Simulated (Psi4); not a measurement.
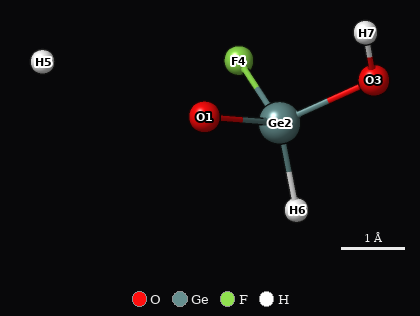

**Figure 1.** The input geometry (ball-and-stick view, seen at a tilt; atoms are numbered from 1 in the order of the input). Sticks mark near contacts. Bond lengths as drawn: F–Ge 1.74 Å, Ge–H 1.52 Å, Ge–O 1.75 to 1.76 Å and H–O 0.96 Å.

**Run report: GeH$_{3}$O$_{2}$F, single-point calculation (part 1 of 2)**

System: GeH$_{3}$O$_{2}$F.
Method: wB97X-D/def2-SVP, UKS (Psi4 1.11).

## The input (job.dat)
```
memory 1.6 GB

molecule {
  0 1
  O      1.359738     1.337304    -0.010081
  Ge     1.605138     0.170204     1.281619
  O      3.230838    -0.458996     1.156819
  F      0.452338    -1.087496     0.962419
  H     -1.209200     1.041800    -1.283900
  H      1.381238     0.682804     2.696719
  H      3.517038    -0.571696     0.246119
  symmetry c1
}

set {
  basis     def2-SVP
  reference uks
  guess_mix true
}

set reference uhf
set stability_analysis follow
set max_attempts 5
energy("scf")
set reference uks
set stability_analysis none
set guess read
set guess_mix false

energy("wb97x-d")
```

Command:
```bash
psi4 -n 1 job.dat job.out
```

## The program's output
```
Psi4 1.11 release

   => Loading Basis Set <=

    Name: DEF2-SVP
    Role: ORBITAL
    Keyword: BASIS

         ---------------------------------------------------------
                                   SCF
                              UHF Reference
                        1 Threads,   1525 MiB Core
         ---------------------------------------------------------

  ==> Geometry <==

    Molecular point group: c1
    Full point group: C1

    Geometry (in Angstrom), charge = 0, multiplicity = 1:

       Center              X                  Y                   Z               Mass
    ------------   -----------------  -----------------  -----------------  -----------------
         O           -0.237905991358     1.281560836768    -1.049978642180    15.994914619570
         GE           0.007494008642     0.114460836768     0.241721357820    73.921177761000
         O            1.633194008642    -0.514739163232     0.116921357820    15.994914619570
         F           -1.145305991358    -1.143239163232    -0.077478642180    18.998403162730
         H           -2.806843991358     0.986056836768    -2.323797642180     1.007825032230
         H           -0.216405991358     0.627060836768     1.656821357820     1.007825032230
         H            1.919394008642    -0.627439163232    -0.793778642180     1.007825032230

  Running in c1 symmetry.

  Rotational constants: A =      0.19740  B =      0.16512  C =      0.11141 [cm^-1]
  Rotational constants: A =   5917.87093  B =   4950.12977  C =   3339.93397 [MHz]
  Nuclear repulsion =  320.496156006901401

  Charge       = 0
  Multiplicity = 1
  Electrons    = 60
  Nalpha       = 30
  Nbeta        = 30

  ==> Algorithm <==

  SCF Algorithm Type is DF.
  DIIS enabled.
  MOM disabled.
  Fractional occupation disabled.
  Guess Type is SAD.
  Energy threshold   = 1.00e-06
  Density threshold  = 1.00e-06
  Integral threshold = 1.00e-12

  ==> Primary Basis <==

  Basis Set: DEF2-SVP
    Blend: DEF2-SVP
    Number of shells: 39
    Number of basis functions: 89
    Number of Cartesian functions: 95
    Spherical Harmonics?: true
    Max angular momentum: 2

   => Loading Basis Set <=

    Name: (DEF2-SVP AUX)
    Role: JKFIT
    Keyword: DF_BASIS_SCF

  ==> Integral Setup <==

  DFHelper Memory: AOs need 0.036 GiB; user supplied 1.118 GiB.
  SCF_SUBTYPE=INCORE selected. In-core MEM_DF algorithm will be used.
  Using in-core AOs.

  ==> MemDFJK: Density-Fitted J/K Matrices <==

    J tasked:                   Yes
    K tasked:                   Yes
    wK tasked:                   No
    Memory [MiB]:              1144
    Algorithm:                 Core
    Schwarz Cutoff:           1E-12
    Mask sparsity (%):       3.0804
    Fitting Condition:        1E-10

   => Auxiliary Basis Set <=

  Basis Set: (DEF2-SVP AUX)
    Blend: DEF2-UNIVERSAL-JKFIT
    Number of shells: 153
    Number of basis functions: 551
    Number of Cartesian functions: 710
    Spherical Harmonics?: true
    Max angular momentum: 5

  Minimum eigenvalue in the overlap matrix is 2.7195831008E-02.
  Reciprocal condition number of the overlap matrix is 6.8603537473E-03.
    Using symmetric orthogonalization.

  ==> Pre-Iterations <==

  SCF Guess: Superposition of Atomic Densities via on-the-fly atomic UHF (no occupation information).

   -------------------------
    Irrep   Nso     Nmo
   -------------------------
     A         89      89
   -------------------------
    Total      89      89
   -------------------------

  ==> Iterations <==

                           Total Energy        Delta E     RMS |[F,P]|

   @DF-UHF iter SAD: -2320.68221403914367   -2.32068e+03   0.00000e+00
  Mixing beta HOMO/LUMO orbitals (30,31)
   @DF-UHF iter   1: -2324.49714443732091   -3.81493e+00   2.33401e-02 ADIIS/DIIS
   @DF-UHF iter   2: -2324.52220773388717   -2.50633e-02   2.03133e-02 ADIIS/DIIS
   @DF-UHF iter   3: -2324.54031344719215   -1.81057e-02   1.81330e-02 ADIIS/DIIS
   @DF-UHF iter   4: -2325.48356523881421   -9.43252e-01   4.89386e-03 ADIIS/DIIS
   @DF-UHF iter   5: -2325.52602866287452   -4.24634e-02   3.14575e-03 ADIIS/DIIS
   @DF-UHF iter   6: -2325.57346134316595   -4.74327e-02   5.39605e-04 ADIIS/DIIS
   @DF-UHF iter   7: -2325.58608198625598   -1.26206e-02   8.72678e-04 ADIIS/DIIS
   @DF-UHF iter   8: -2325.57306783552940    1.30142e-02   4.53701e-04 ADIIS/DIIS
   @DF-UHF iter   9: -2325.57181544220794    1.25239e-03   2.40634e-04 ADIIS/DIIS
   @DF-UHF iter  10: -2325.57238339182322   -5.67950e-04   7.72065e-05 DIIS
   @DF-UHF iter  11: -2325.57250377203854   -1.20380e-04   4.70087e-05 DIIS
   @DF-UHF iter  12: -2325.57258214483727   -7.83728e-05   3.94203e-05 DIIS
   @DF-UHF iter  13: -2325.57263030337845   -4.81585e-05   2.62604e-05 DIIS
   @DF-UHF iter  14: -2325.57265651148009   -2.62081e-05   1.23974e-05 DIIS
   @DF-UHF iter  15: -2325.57266238008560   -5.86861e-06   9.48943e-06 DIIS
   @DF-UHF iter  16: -2325.57266727472825   -4.89464e-06   8.29477e-06 DIIS
   @DF-UHF iter  17: -2325.57267139479382   -4.12007e-06   7.47515e-06 DIIS
   @DF-UHF iter  18: -2325.57267662454615   -5.22975e-06   5.29029e-06 DIIS
   @DF-UHF iter  19: -2325.57267813334693   -1.50880e-06   4.49786e-06 DIIS
   @DF-UHF iter  20: -2325.57267943400802   -1.30066e-06   3.81387e-06 DIIS
   @DF-UHF iter  21: -2325.57268035768175   -9.23674e-07   3.63501e-06 DIIS
   @DF-UHF iter  22: -2325.57268136193352   -1.00425e-06   4.12075e-06 DIIS
   @DF-UHF iter  23: -2325.57268131524734    4.66862e-08   4.11774e-06 DIIS
   @DF-UHF iter  24: -2325.57268134123069   -2.59834e-08   4.08810e-06 DIIS
   @DF-UHF iter  25: -2325.57268133397793    7.25277e-09   4.14105e-06 DIIS
   @DF-UHF iter  26: -2325.57268115560873    1.78369e-07   4.32965e-06 DIIS
   @DF-UHF iter  27: -2325.57268165456162   -4.98953e-07   3.33709e-06 DIIS
   @DF-UHF iter  28: -2325.57268251683763   -8.62276e-07   2.69651e-06 DIIS
   @DF-UHF iter  29: -2325.57268350833510   -9.91497e-07   1.80664e-06 DIIS
   @DF-UHF iter  30: -2325.57268368102632   -1.72691e-07   1.42603e-06 DIIS
   @DF-UHF iter  31: -2325.57268380007918   -1.19053e-07   1.04681e-06 DIIS
   @DF-UHF iter  32: -2325.57268386364240   -6.35632e-08   7.54810e-07 DIIS
  Energy and wave function converged.

    Negative totally symmetric eigenvalue detected: -0.373506
    Wavefunction unstable!
    Lowest UHF->UHF stability eigenvalues:
       A -0.373506

    Rotating orbitals by 0.5 * pi / 2 radians along unstable eigenvector.
    Running SCF again with the rotated orbitals.
   @DF-UHF iter  33: -2325.61838985255372   -2.32562e+03   3.02986e-03 ADIIS/DIIS
   @DF-UHF iter  34: -2325.74214735643727   -1.23758e-01   9.30185e-04 ADIIS/DIIS
   @DF-UHF iter  35: -2325.75465823734066   -1.25109e-02   2.21418e-04 ADIIS/DIIS
   @DF-UHF iter  36: -2325.75520960258245   -5.51365e-04   1.18675e-04 ADIIS/DIIS
   @DF-UHF iter  37: -2325.75529545436711   -8.58518e-05   5.77282e-05 DIIS
   @DF-UHF iter  38: -2325.75536481001200   -6.93556e-05   4.51009e-05 DIIS
   @DF-UHF iter  39: -2325.75545363705623   -8.88270e-05   3.18795e-05 DIIS
   @DF-UHF iter  40: -2325.75550553576477   -5.18987e-05   2.22214e-05 DIIS
   @DF-UHF iter  41: -2325.75553679635232   -3.12606e-05   1.28741e-05 DIIS
   @DF-UHF iter  42: -2325.75554661608930   -9.81974e-06   8.56341e-06 DIIS
[... 27 lines of further cycles ...]
   @DF-UHF iter  70: -2325.75567235904646    1.98132e-04   2.41872e-04 ADIIS/DIIS
   @DF-UHF iter  71: -2325.75587326209188   -2.00903e-04   1.12837e-04 ADIIS/DIIS
   @DF-UHF iter  72: -2325.75579165429826    8.16078e-05   1.81052e-04 ADIIS/DIIS
   @DF-UHF iter  73: -2325.75593005592145   -1.38402e-04   9.02414e-06 DIIS
   @DF-UHF iter  74: -2325.75590179269966    2.82632e-05   9.87480e-05 DIIS
   @DF-UHF iter  75: -2325.75592612915534   -2.43365e-05   6.56076e-05 DIIS
   @DF-UHF iter  76: -2325.75594471235900   -1.85832e-05   9.39342e-06 DIIS
   @DF-UHF iter  77: -2325.75594683760255   -2.12524e-06   3.26173e-06 DIIS
   @DF-UHF iter  78: -2325.75594690255411   -6.49516e-08   3.08681e-06 DIIS
   @DF-UHF iter  79: -2325.75594694722804   -4.46739e-08   2.85973e-07 DIIS
    Wavefunction stable under totally symmetric rotations.
    Lowest totally symmetric eigenvalue: 0.001431
    Lowest UHF->UHF stability eigenvalues:
       A 0.001431

    Stability analysis over.

  ==> Post-Iterations <==

   @Spin Contamination Metric:   1.000662398E+00
   @S^2 Expected:                0.000000000E+00
   @S^2 Observed:                1.000662398E+00
   @S   Expected:                0.000000000E+00
   @S   Observed:                0.000000000E+00

    Orbital Energies [Eh]
    ---------------------

    Alpha Occupied:

       1A   -405.283288     2A    -52.205765     3A    -46.307908
       4A    -46.307476     5A    -46.307019     6A    -26.272969
       7A    -20.601984     8A    -20.584046     9A     -7.270951
      10A     -5.251215    11A     -5.250387    12A     -5.248254
      13A     -1.738671    14A     -1.732729    15A     -1.725791
      16A     -1.722227    17A     -1.720751    18A     -1.525969
      19A     -1.334457    20A     -1.195878    21A     -0.778920
      22A     -0.692797    23A     -0.657019    24A     -0.648135
      25A     -0.615553    26A     -0.575519    27A     -0.541198
      28A     -0.532739    29A     -0.508018    30A     -0.492622

    Alpha Virtual:

      31A      0.044217    32A      0.151851    33A      0.179237
      34A      0.214828    35A      0.239122    36A      0.273166
      37A      0.304881    38A      0.483401    39A      0.505180
      40A      0.511546    41A      0.593281    42A      0.618363
      43A      0.639585    44A      0.644971    45A      0.845460
      46A      0.883604    47A      0.924292    48A      1.028190
      49A      1.232151    50A      1.262709    51A      1.290495
      52A      1.314372    53A      1.353058    54A      1.384960
      55A      1.470357    56A      1.551676    57A      1.571403
      58A      1.599462    59A      1.601151    60A      1.611981
      61A      1.652215    62A      1.659594    63A      1.705483
      64A      1.798175    65A      1.852383    66A      1.963286
      67A      2.075195    68A      2.142690    69A      2.510106
      70A      2.601111    71A      2.666634    72A      2.749020
      73A      2.783034    74A      2.874215    75A      2.974709
      76A      3.023660    77A      3.037626    78A      3.071297
      79A      3.120324    80A      3.275044    81A      3.316629
      82A      3.417260    83A      3.491679    84A      3.495812
      85A      3.544983    86A      3.566679    87A      3.611635
      88A      3.904447    89A      4.082952

    Beta Occupied:

       1A   -405.283107     2A    -52.205789     3A    -46.308032
       4A    -46.307502     5A    -46.306926     6A    -26.273363
       7A    -20.641843     8A    -20.584498     9A     -7.270729
      10A     -5.251143    11A     -5.250294    12A     -5.248104
      13A     -1.739445    14A     -1.733849    15A     -1.725886
      16A     -1.722141    17A     -1.721585    18A     -1.527563
      19A     -1.360700    20A     -1.327385    21A     -0.784958
      22A     -0.705204    23A     -0.675327    24A     -0.658736
      25A     -0.654787    26A     -0.622008    27A     -0.595746
      28A     -0.556791    29A     -0.541232    30A     -0.527667

    Beta Virtual:

      31A      0.076657    32A      0.148298    33A      0.171573
      34A      0.178288    35A      0.230358    36A      0.272056
      37A      0.302971    38A      0.486013    39A      0.503494
      40A      0.518776    41A      0.589788    42A      0.616487
      43A      0.631247    44A      0.782524    45A      0.839711
      46A      0.879751    47A      0.921176    48A      1.027594
      49A      1.205430    50A      1.216204    51A      1.247979
      52A      1.301255    53A      1.313578    54A      1.351921
      55A      1.455095    56A      1.542369    57A      1.567292
      58A      1.624771    59A      1.650718    60A      1.704382
      61A      1.732336    62A      1.734692    63A      1.745481
      64A      1.798068    65A      1.850726    66A      1.963434
      67A      2.074179    68A      2.142478    69A      2.508504
      70A      2.594677    71A      2.659345    72A      2.740960
      73A      2.765124    74A      2.852406    75A      2.911884
      76A      2.920270    77A      2.977198    78A      3.013439
      79A      3.096490    80A      3.269659    81A      3.315841
      82A      3.396805    83A      3.491369    84A      3.495072
      85A      3.535660    86A      3.564002    87A      3.601958
      88A      3.902791    89A      4.082615

    Final Occupation by Irrep:
              A
    DOCC [    30 ]
    SOCC [     0 ]
    NA   [    30 ]
    NB   [    30 ]

  @DF-UHF Final Energy: -2325.75594694722804

   => Energetics <=

    Nuclear Repulsion Energy =            320.4961560069014013
    One-Electron Energy =               -3880.7617043645877857
    Two-Electron Energy =                1234.5096014104585720
    Total Energy =                      -2325.7559469472280398

  UHF NO Occupations:
  HONO-2 :   28  A 1.9994165
  HONO-1 :   29  A 1.9983451
  HONO-0 :   30  A 1.0702892
  LUNO+0 :   31  A 0.9297108
  LUNO+1 :   32  A 0.0016549
  LUNO+2 :   33  A 0.0005835
  LUNO+3 :   34  A 0.0004765

Computation Completed

Properties will be evaluated at   0.000000,   0.000000,   0.000000 [a0]

Properties computed using the SCF density matrix

 Multipole Moments:

 ------------------------------------------------------------------------------------
     Multipole            Electronic (a.u.)      Nuclear  (a.u.)        Total (a.u.)
 ------------------------------------------------------------------------------------

 L = 1.  Multiply by 2.5417464519 to convert [e a0] to [Debye]
 Dipole X            :          0.4178867           -0.0179476            0.3999391
 Dipole Y            :         -0.6096966            0.9332341            0.3235375
 Dipole Z            :          3.7183821           -3.5667400            0.1516421
 Magnitude           :                                                    0.5363051
```

Cost: the Psi4 run behind this (7 atoms in its input) took 28 s of wall time on one thread of AMD EPYC 7R43 (Zen 3). The host was shared with other jobs.
